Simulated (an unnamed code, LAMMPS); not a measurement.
# Molecular dynamics of amorphous Zn24Cd12Se15S21 (72 atoms), part 2 of 2

Wanted: a short trajectory of amorphous Zn24Cd12Se15S21 (72 atoms) with its pair distributions.

unnamed code; Kohn-Sham DFT, PBE, PAW (set soft_2, large core), plane waves.

The cell: 24 Zn, 12 Cd, 15 Se and 21 S. The quench rate of 500 K/ps far exceeds what a furnace or splat quench reaches. The starting topology of bonds comes from the classical model. Only the Γ point is sampled, in a cell whose shortest periodic width is 12 Å.

So far. Step 3 (Dynamics at 900 K): Over the second half of 130 fs the temperature averages 967 K with swings of 44 K r.m.s. The conserved energy stays within 0.19 meV/atom, peak to peak. From first frame to last Zn has the largest mean square displacement, 0.39 Å² at the end; the farthest move is 1.13 Å. The count of bonds goes from 137 in the first frame to 133 in the last, by one set of cutoffs: 9 pairs passed out of them and 5 came within. The run spans 0.13 ps, too short for its means to be equilibrium values.

## 4. Distances and neighbours late in the run

The g(r) is a mean over the second half; what follows it is taken at the last frame.

Density 4.74 g/cm³, 23.23 Å³ an atom.

Mean of 18 frames. Pair distribution functions g(r), in bins of 0.2 Å:

```
r (Å)  total  Zn-Zn  Zn-S  Zn-Se  Zn-Cd   S-S  S-Se
 2.00   0.04   0.00  0.19   0.00   0.00  0.08  0.00
 2.20   0.78   0.00  3.12   0.87   0.00  0.07  0.05
 2.40   2.11   0.00  5.67   4.94   0.00  0.09  0.14
 2.60   1.51   0.43  2.42   2.39   0.36  0.20  0.16
 2.80   0.82   0.37  0.74   0.85   0.32  0.07  0.00
 3.00   0.45   0.37  0.47   0.35   0.22  0.11  0.14
 3.20   0.46   1.00  0.32   0.49   0.63  0.94  0.26
 3.40   0.69   1.66  0.33   0.60   0.80  0.85  0.48
 3.60   1.29   2.25  0.78   0.37   1.17  2.17  2.20
 3.80   1.39   2.71  1.09   0.41   1.16  2.45  1.93
 4.00   1.58   2.35  0.88   1.04   1.66  2.25  2.58
 4.20   1.36   0.94  0.88   1.02   1.98  1.82  1.89
 4.40   1.13   0.63  1.02   1.00   1.21  1.73  1.41
 4.60   1.02   0.81  1.23   0.73   1.16  1.04  1.13
 4.80   0.84   0.44  0.91   0.97   1.38  0.55  0.76
 5.00   0.79   0.56  0.74   1.05   1.08  0.44  0.77
 5.20   0.74   0.66  0.68   1.15   0.55  0.41  0.50
 5.40   0.73   0.44  0.98   0.98   0.59  0.42  0.58
 5.60   0.92   0.82  1.12   1.28   0.96  0.59  0.75
 5.80   0.93   0.85  1.16   1.17   0.86  0.70  0.54
```

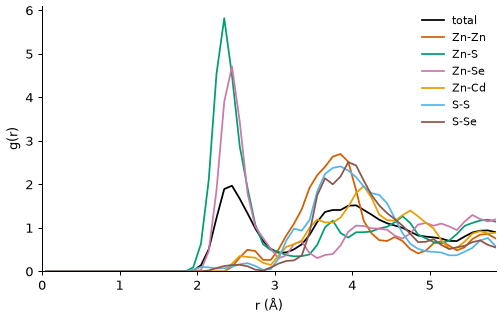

Pair distribution functions, lightly smoothed.

Bonds by pair of elements; cutoffs follow the first minimum of g(r), held within bounds set by covalent radii, and pairs that aren't listed don't count as bonded:

```
pair A-B  cutoff (Å)  bonds  mean length (Å)  spread (Å)  shortest (Å)  B about A  A about B
    Zn-S        3.02     55             2.45       0.207          2.09       2.29       2.62
   Zn-Se        3.08     33             2.54       0.184          2.27       1.38        2.2
     S-S        2.37      1             2.01           0          2.01      0.095      0.095
    S-Se        2.54      1             2.28           0          2.28      0.048      0.067
    S-Cd        3.18     20             2.59       0.168          2.31      0.952       1.67
   Se-Cd        3.23     23             2.79       0.204          2.42       1.53       1.92
```

How many atoms have how many bonded neighbours:

```
element  mean  2  3   4  5
     Cd  3.58  0  5   7  0
      S  3.71  0  6  15  0
     Se   3.8  0  5   8  2
     Zn  3.67  1  6  17  0
```

Bond angles (no mean is given where the spread exceeds 20°):

```
   angle  count  mean (°)  spread (°)
 Zn-S-Zn     54       109        18.7
  S-Zn-S     50       110        19.5
 S-Zn-Se     49       109        15.4
Cd-Se-Zn     41         -           -
 Cd-S-Zn     41       109        19.2
```

Bond length by coordination (bonds to H left out):

```
element  coordination  atoms  mean bond length (Å)
     Cd             3      5                  2.63
     Cd             4      7                  2.73
      S             3      6                  2.41
      S             4     15                  2.49
     Se             3      5                  2.57
     Se             4      8                  2.62
     Se             5      2                  2.76
     Zn             2      1                  2.53
     Zn             3      6                  2.49
     Zn             4     17                  2.48
```

Rings of the network by King's shortest-path rule, up to 12 atoms, one path for each pair of neighbours; H, halogens, alkali and alkaline-earth atoms are left out, and the last column divides by all other atoms, bonded or not:

```
ring size (atoms)  rings  per network atom
                4     10             0.139
                6     68             0.944
                7      7             0.097
                8     39             0.542
                9      4             0.056
               10      7             0.097
```

By these cutoffs 58 % of Cd atoms have 4, 71 % of S atoms have 4, 53 % of Se atoms have 4 and 71 % of Zn atoms have 4 bonded neighbours. Rings of 6 atoms are the most common (50 % of those counted); sizes run from 4 to 10.

## 5. Single point at the last frame

The last frame is solved once more, with the analyses that the dynamics left out.

input.yaml

```yaml
crystal:
  lattice:
    - [11.8708, 0.0, 0.0]
    - [0.0, 11.8708, 0.0]
    - [0.0, 0.0, 11.8708]
  atoms:
    - { symbol: Zn, position: [0.74097, 0.11068, 0.15554] }
    - { symbol: Zn, position: [0.79326, 0.8736, 0.0411] }
    - { symbol: Zn, position: [0.18706, 0.28088, 0.88342] }
    - { symbol: Zn, position: [0.98876, 0.57513, 0.47868] }
    - { symbol: Zn, position: [0.44062, 0.134, 0.37084] }
    - { symbol: Zn, position: [0.27771, 0.74475, 0.09867] }
    - { symbol: Zn, position: [0.96997, 0.25551, 0.89578] }
    - { symbol: Zn, position: [0.84791, 0.39966, 0.27004] }
    - { symbol: Zn, position: [0.96281, 0.81679, 0.53519] }
    - { symbol: Zn, position: [0.0972, 0.08691, 0.60981] }
    - { symbol: Zn, position: [0.66606, 0.513, 0.52064] }
    - { symbol: Zn, position: [0.3114, 0.5081, 0.87945] }
    - { symbol: Zn, position: [0.47293, 0.85612, 0.31498] }
    - { symbol: Zn, position: [0.32495, 0.05708, 0.08658] }
    - { symbol: Zn, position: [0.73081, 0.70142, 0.30883] }
    - { symbol: Zn, position: [0.90137, 0.07159, 0.36548] }
    - { symbol: Zn, position: [0.58787, 0.59131, 0.04116] }
    - { symbol: Zn, position: [0.0869, 0.90333, 0.28049] }
    - { symbol: Zn, position: [0.03989, 0.02097, 0.0849] }
    - { symbol: Zn, position: [0.90236, 0.31064, 0.56015] }
    - { symbol: Zn, position: [0.39926, 0.58341, 0.33552] }
    - { symbol: Zn, position: [0.57731, 0.90544, 0.05226] }
    - { symbol: Zn, position: [0.37679, 0.35304, 0.14437] }
    - { symbol: Zn, position: [0.42778, 0.31917, 0.62535] }
    - { symbol: Cd, position: [0.11619, 0.27485, 0.30921] }
    - { symbol: Cd, position: [0.62469, 0.89989, 0.54183] }
    - { symbol: Cd, position: [0.60744, 0.24896, 0.45036] }
    - { symbol: Cd, position: [0.21443, 0.53922, 0.61289] }
    - { symbol: Cd, position: [0.0868, 0.61631, 0.20028] }
    - { symbol: Cd, position: [0.90158, 0.47861, 0.89365] }
    - { symbol: Cd, position: [0.34906, 0.83912, 0.64285] }
    - { symbol: Cd, position: [0.40718, 0.05369, 0.76402] }
    - { symbol: Cd, position: [0.73007, 0.70288, 0.75802] }
    - { symbol: Cd, position: [0.63749, 0.32171, 0.83615] }
    - { symbol: Cd, position: [0.78557, 0.0737, 0.76734] }
    - { symbol: Cd, position: [0.12131, 0.73624, 0.818] }
    - { symbol: Se, position: [0.77164, 0.41942, 0.6688] }
    - { symbol: Se, position: [0.38159, 0.30481, 0.94954] }
    - { symbol: Se, position: [0.43117, 0.68787, 0.82775] }
    - { symbol: Se, position: [0.12652, 0.47919, 0.81919] }
    - { symbol: Se, position: [0.95255, 0.67089, 0.68397] }
    - { symbol: Se, position: [0.09068, 0.71776, 0.3925] }
    - { symbol: Se, position: [0.01842, 0.42983, 0.14633] }
    - { symbol: Se, position: [0.2888, 0.19266, 0.23758] }
    - { symbol: Se, position: [0.58695, 0.14566, 0.66414] }
    - { symbol: Se, position: [0.828, 0.96032, 0.53425] }
    - { symbol: Se, position: [0.87464, 0.87317, 0.22728] }
    - { symbol: Se, position: [0.14896, 0.0674, 0.93468] }
    - { symbol: Se, position: [0.4533, 0.46422, 0.75665] }
    - { symbol: Se, position: [0.77819, 0.62944, 0.99111] }
    - { symbol: Se, position: [0.13729, 0.89799, 0.66851] }
    - { symbol: S, position: [0.36254, 0.64628, 0.52003] }
    - { symbol: S, position: [0.61519, 0.69794, 0.59508] }
    - { symbol: S, position: [0.47148, 0.74487, 0.00702] }
    - { symbol: S, position: [0.57328, 0.01822, 0.21723] }
    - { symbol: S, position: [0.9473, 0.18634, 0.70814] }
    - { symbol: S, position: [0.67821, 0.32263, 0.03798] }
    - { symbol: S, position: [0.79687, 0.23477, 0.37184] }
    - { symbol: S, position: [0.29825, 0.89681, 0.21844] }
    - { symbol: S, position: [0.0937, 0.06116, 0.41296] }
    - { symbol: S, position: [0.80769, 0.55044, 0.39742] }
    - { symbol: S, position: [0.51494, 0.41968, 0.46022] }
    - { symbol: S, position: [0.43857, 0.96827, 0.47463] }
    - { symbol: S, position: [0.73193, 0.91045, 0.87752] }
    - { symbol: S, position: [0.46744, 0.04609, 0.98372] }
    - { symbol: S, position: [0.30784, 0.54589, 0.15343] }
    - { symbol: S, position: [0.25538, 0.18739, 0.67496] }
    - { symbol: S, position: [0.58854, 0.41968, 0.14371] }
    - { symbol: S, position: [0.5437, 0.69996, 0.26203] }
    - { symbol: S, position: [0.08309, 0.39565, 0.49394] }
    - { symbol: S, position: [0.09706, 0.78276, 0.03127] }
    - { symbol: S, position: [0.91092, 0.15494, 0.08886] }
kpoints:
  mp_grid: { grid: [1, 1, 1] }
hamiltonian:
  xc: pbe
  pseudopotentials: { kind: paw, core: large }
scf:
  occupations: { method: gaussian, width: 0.05 }
output:
  forces: true
  stress: true
  populations: true
  dos:
    method: { smearing: { sigma: 0.15 } }
    de: 0.1
    projected: { site_lists: { Cd: [Cd], S: [S], Se: [Se], Zn: [Zn] } }
  eigenvalues: true
  write_density: true
  write_potential: true
  volumetric_format: npy
  elf: true
```

Run with:

```sh
> dft run input.yaml --threads 4 --pin off --max-ram 8192MiB --backend cpu --events-out ev --progress --plain --runs-dir out
```

Numbers of over 12 decimals in the logs are rounded to 6 here.

Output:

```text
[...]
Crystal: 72 atoms, lattice volume = 1672.784 Å³
Basis set: ecut = 420 eV, 32675 PW (Γ), exchange–correlation on 160×160×160 points (8 copies of the dense FFT grid, shifted against one another)
Bands: 447, of which v1, the nominal top of the filled ones, is band 372 counted from 1 (371 counted from 0)
Symmetry: 1 space group operations
[...]
k-points: 1
[...]
SCF iter   1: F=—  HF=-236355.439380 eV  |F-HF|=—  |Δ(HF+E_count)|=         —  Δρ=3.45e-2  dr2=3.07e1  ethr=3.10e-3  ⟨swp⟩=8.0  Hψ=1857  notcnv=0  defer=37
[...]
SCF iter  17: F=-236348.563790 eV  HF=-236348.563790 eV  |F-HF|=2.90e-8  |Δ(HF+E_count)|=   6.34e-9  Δρ=1.13e-6  dr2=4.17e-8  ethr=1.34e-11  ⟨swp⟩=19.0  Hψ=4134  notcnv=0
SCF 1 converged in 17 iterations: F = -236348.563790 eV  dr2 = 4.17e-8
[...]
SCF converged after 17 iterations
Free energy (F): -236348.563790 eV
[...]
Internal energy: -236348.553972 eV  (E = F + TS)
E sigma→0 (E₀):  -236348.558881 eV
Entropy (-TS):   -0.009817 eV (-0.136 meV/atom)
Fermi energy:    6.992073 eV
[...]
--- Forces (eV/Å), atoms counted from 1 ---
  atom   1  Zn    -0.88597723    -0.08117967     0.33078078
  atom   2  Zn     1.02807711    -0.69621796     1.10803409
  atom   3  Zn     0.87165989    -0.72364319    -0.30333466
  atom   4  Zn    -0.55141201    -0.96021075     0.64847215
  atom   5  Zn    -0.08666424    -0.08905166    -0.52520485
  atom   6  Zn     0.37092719     0.14982379    -0.11047246
  atom   7  Zn    -0.13380798    -0.14605729     0.43655385
  atom   8  Zn     0.63180603     0.09147588    -0.23363610
  atom   9  Zn     0.61084576    -0.22938495     0.56947164
  atom  10  Zn     0.21411654     0.41035294     0.38131663
  atom  11  Zn    -0.29658758     0.65178435     0.81412518
  atom  12  Zn     0.18808092    -0.34265456     1.27575388
  atom  13  Zn    -0.88430592     1.69192524     0.41081195
  atom  14  Zn    -1.80481264    -0.36044333     0.57594056
[...]
atom  71  S      0.30856219    -0.42851129    -0.09579164
  atom  72  S     -0.52843058     0.32669871    -0.11050154
  max |Σ_I F_I| component: 3.63e-5 eV/Å
--- Stress (GPa, compression-positive) ---
        2.086129       0.189490      -0.403328
        0.189490       2.022436       0.348051
       -0.403328       0.348051       0.498053
  P = ⅓ Tr σ = 1.5355 GPa (15.355 kbar)
--- Band table (eV) ---
[...]
--- Löwdin populations: 72 sites ---
  site symbol       q [e]
     0     Zn     10.8593
     1     Zn     10.8635
     2     Zn     10.8712
[...]
71      S      6.9859
  spilling = 0.010495 (of n_electrons = 744.000000)
```

Elapsed: 49 s, on 4 threads of Arm Neoverse V1, shared host; peak memory 2.4 GiB.

Numbers from this run:

```yaml
free_energy: -236348.5638 eV
free_energy_per_atom: -3282.6189 eV/atom
scf_cycles: 17
pressure: 1.536 GPa
r_m_s_force_component: 0.6507 eV/Å
longest_force: 3.008 eV/Å
fermi_energy: 6.992 eV
levels_partly_filled_by_over_2_per_cent: 2
spilling_of_the_projection: 0.0105
```

Neighbours are counted within 3.02 Å (Zn-S), 3.08 Å (Zn-Se), 2.37 Å (S-S), 2.54 Å (S-Se), 3.18 Å (S-Cd), 3.23 Å (Se-Cd), the cutoffs taken from the dynamics.

Length of the force by element and coordination:

```
element  coordination  atoms  mean length of the force (eV/Å)  spread  least   most
     Cd           all     12                            0.948   0.461  0.221   1.81
     Cd             3      5                            0.787   0.515  0.221   1.65
     Cd             4      7                             1.06   0.379  0.622   1.81
      S           all     21                             1.12   0.606  0.396   3.01
      S             3      6                             1.26   0.915  0.396   3.01
      S             4     15                             1.06   0.411  0.537   2.15
     Se           all     15                             1.01   0.585  0.347   2.36
     Se             3      5                             1.44   0.664  0.697   2.36
     Se             4      8                            0.860   0.413  0.347   1.71
     Se             5      2                            0.531  0.0015  0.530  0.533
     Zn           all     24                            0.887   0.451  0.351   1.95
     Zn             2      1                            0.479       0  0.479  0.479
     Zn             3      6                            0.847   0.397  0.473   1.66
     Zn             4     17                            0.925   0.468  0.351   1.95
```

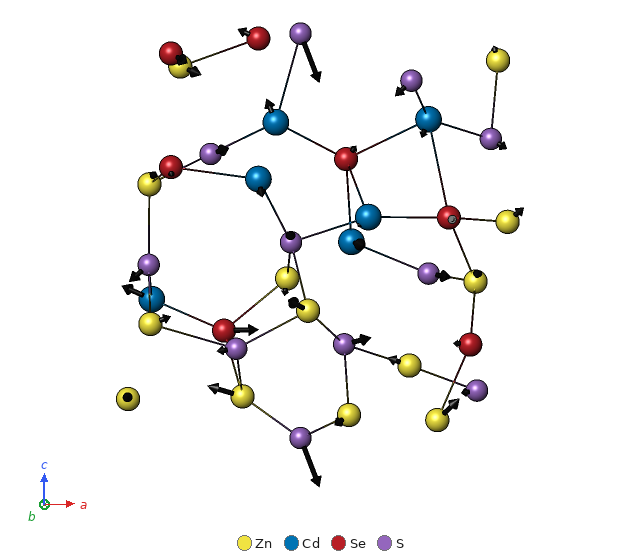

Forces as arrows; the longest in the cell is 3.01 eV/Å. Drawn is a slice 6 Å thick, seen along the normal of the ac plane. Bonds to atoms that aren't drawn are left out.

States in the cell by windows of 1 eV, zero at the Fermi level; the larger projections on atomic orbitals stand beside the total:

```
from (eV)  to (eV)  total   Zn d   S p  Cd d  Se p  Zn s
      -10       -9   37.3    0.6   0.9  34.6   0.6   0.2
       -9       -8   98.1   14.7   1.9  78.9   1.1   0.4
       -8       -7  209.5  197.3   5.1   1.4   2.6   1.1
       -7       -6   21.8   15.3   2.7   0.2   1.2   1.5
       -6       -5   34.7    3.5  12.8   0.6   7.3   6.5
       -5       -4   33.9    1.8  14.6   0.5   9.3   2.8
       -4       -3   40.5    1.6  20.3   0.4  13.2   1.4
       -3       -2   52.3    1.7  26.7   0.6  18.8   1.0
       -2       -1   37.6    0.9  16.7   0.4  16.3   0.8
       -1        0   10.6    0.2   3.4   0.1   4.4   0.9
        0        1   13.2    0.1   2.6   0.1   2.3   2.8
        1        2   28.5    0.1   4.6   0.1   3.7   7.2
        2        3   29.1    0.1   3.8   0.0   2.7   5.5
        3        4   31.5    0.1   2.6   0.0   1.6   4.1
```

Between -26 and -10 eV lie 72 more states.

The stored curve holds about 648 of the 744 electrons; the rest, give or take the few that broadening carries across the Fermi level, lie in deeper levels below its range.

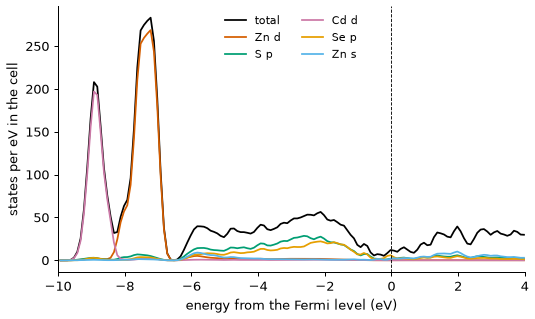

Total and projected density of states, with the broadening of the input.

The levels nearest the highest filled one (over half full), pooled over k-points and spins:

```
level less the highest filled one (eV)  occupation
                                 -1.02           2
                                -0.764           2
                                -0.751           2
                                -0.634           2
                                -0.320           2
                                     0        1.94
                                 0.132       0.061
                                 0.376           0
                                  0.44           0
                                 0.626           0
                                 0.869           0
                                 0.998           0
```

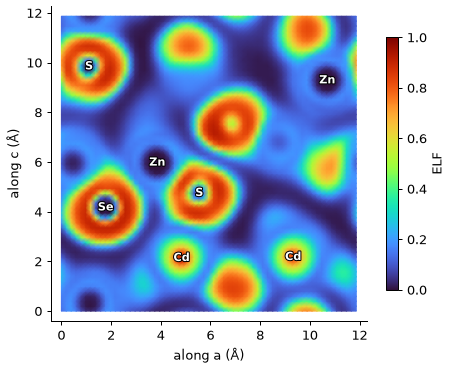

ELF in the ac plane at fractional y = 0.057, with atoms of Zn and Cd and Se and S within 0.2 Å of it. It is the smooth field of the valence electrons, not physical close to the nuclei. The map starts off the cell's origin, so that atoms lie inside it.

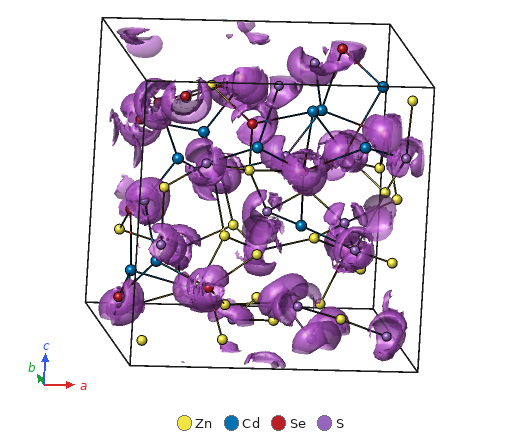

Surface of ELF = 0.85. Bonds to atoms that aren't drawn are left out.

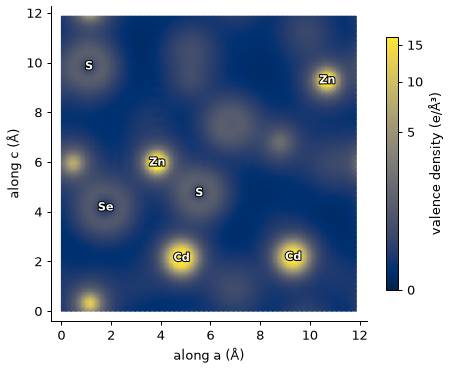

Valence density in the ac plane at fractional y = 0.057, with atoms of Zn and Cd and Se and S within 0.2 Å of it. It is the smooth field of the valence electrons, not physical close to the nuclei. The map starts off the cell's origin, so that atoms lie inside it. The colour scale is stretched toward low values.

A closer look about Se45, which has 5 bonded neighbours where the commonest count for Se is 4: 13 atoms, nearest first, numbered in the order of the input, with positions taken from that point.

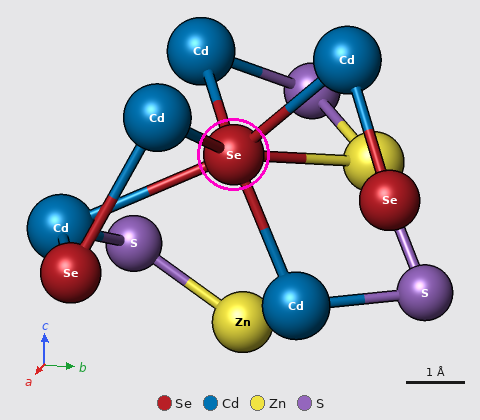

The atoms of the table, within 4.1 Å (arrows a, b, c point along x, y, z); some may hide others; the central atom is ringed.

```
atom      x      y      z  distance (Å)  bonds     Fx     Fy  Fz (eV/Å)
Se45   0.00   0.00   0.00          0.00      5   0.32   0.17       0.39
Cd32  -2.13  -1.09   1.19          2.67      3  -0.35   0.35       0.93
Cd35   2.36  -0.85   1.23          2.79      4  -0.21   0.06      -0.58
Cd27   0.24   1.23  -2.54          2.83      3   0.45  -1.59      -0.04
Zn24  -1.89   2.06  -0.46          2.83      4  -0.57  -0.55      -0.18
Cd34   0.60   2.09   2.04          2.98      4  -0.68   0.14      -1.06
Cd26   0.45  -2.92  -1.45          3.29      3  -0.16   0.00      -0.15
 S63  -1.76  -2.11  -2.25          3.55      4  -0.08  -0.69       0.46
 Zn5  -1.74  -0.14  -3.48          3.89      3  -0.09  -0.09      -0.53
Se37   2.19   3.25   0.06          3.92      4  -0.12   0.03       0.60
Se46   2.86  -2.20  -1.54          3.93      4   0.21   0.64      -0.15
 S67  -3.94   0.50   0.13          3.97      4   0.87   0.70       0.20
 S62  -0.85   3.25  -2.42          4.14      4  -1.73   1.23      -0.33
```

The column of bonds counts only the pairs Zn-S within 3.02 Å, Zn-Se within 3.08 Å, S-S within 2.37 Å, S-Se within 2.54 Å, S-Cd within 3.18 Å, Se-Cd within 3.23 Å; other neighbours, such as metal atoms beside each other in a compound, aren't counted, and periodic images can show an atom twice.

## 6. Results

```yaml
mean_temperature_second_half: 966.6 K
temperature_swing_second_half: 43.56 K
slope_of_the_conserved_energy_against_time_by_least_squares: -0.1765 meV/atom/ps
free_energy_per_atom: -3282.6189 eV/atom
pressure: 1.536 GPa
r_m_s_force_component: 0.6507 eV/Å
wall_time_of_the_2_dft_runs: 22 min
```

Over the second half of 130 fs the temperature averages 967 K with swings of 44 K r.m.s. The conserved energy stays within 0.19 meV/atom, peak to peak. The count of bonds goes from 137 in the first frame to 133 in the last, by one set of cutoffs: 9 pairs passed out of them and 5 came within. The run spans 0.13 ps, too short for its means to be equilibrium values. With the cutoffs above, 58 % of Cd atoms have 4, 71 % of S atoms have 4, 53 % of Se atoms have 4 and 71 % of Zn atoms have 4 bonded neighbours. Counting bands leaves a spacing of only 0.13 eV (at Γ alone), which the smearing bridges: 2 levels are partly filled by over 2 %, so a gap, if any, is small at this level.

**Limits.** The network of bonds at the start is that of the classical potential that made the cell; in DFT 9 of its 137 bonded pairs passed out of the cutoffs and 5 came within them. The pressure of 1.5 GPa is that of one thermal frame at a volume set beforehand, without the kinetic term.

[Logs are printed without paths, hosts, clocks, repeated set-up lines and the standing remarks that a program may print on its own settings, such as how far it seeks lower states.]

[Hosts, paths, dates, database ids (printed as entryN), source tags and the programs' standing remarks are cut or masked in the printed files.]
